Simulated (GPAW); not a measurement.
# Charge redistribution in Cu₃Au

Cu₃Au, cubic, space group Pm3̄m (No. 221), with a = 3.797 Å. Plotted is the density by PBE in GPAW (a 450 eV cutoff and 6 × 6 × 6 k-points) minus the superposed densities of free spherical atoms, in a plane that holds the shortest Au–Cu distance. The geometry is the one relaxed with PBE. Orange marks more electrons than in the free atoms, purple fewer; grey discs hide the 0.65 Å about each nucleus in or near the plane. Values under −0.09 e/Å³, found near nuclei, share the last colour.

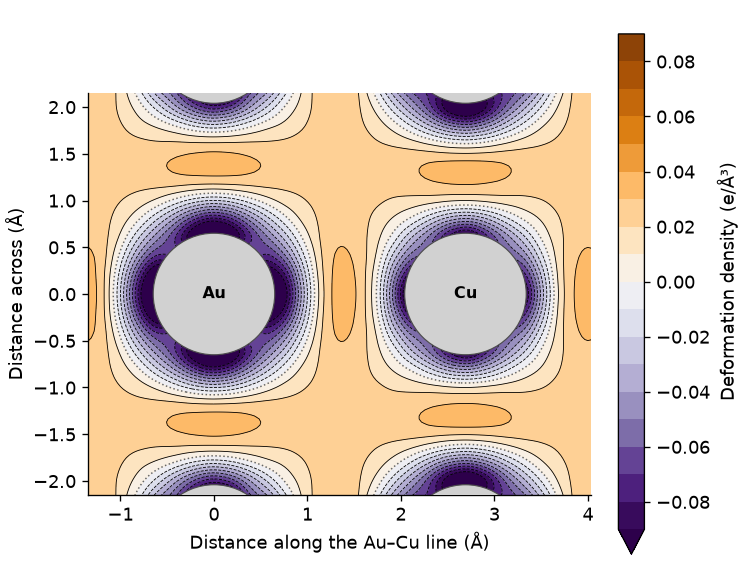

Au and Cu are 2.69 Å apart, and the deformation density between them is highest about halfway, at 0.039 e/Å³. There is no strong ridge between the nuclei, as is usual for metals, whose bonding electrons are spread over the whole crystal.

Values given without a source come from calculations.

Cost of the run (GPAW, SCF and density, PBE, Cu3Au, 4 atoms, k-mesh 6×6×6, cutoff 450 eV): 13 s of wall time on 4 MPI ranks of Arm Neoverse N1, shared host.
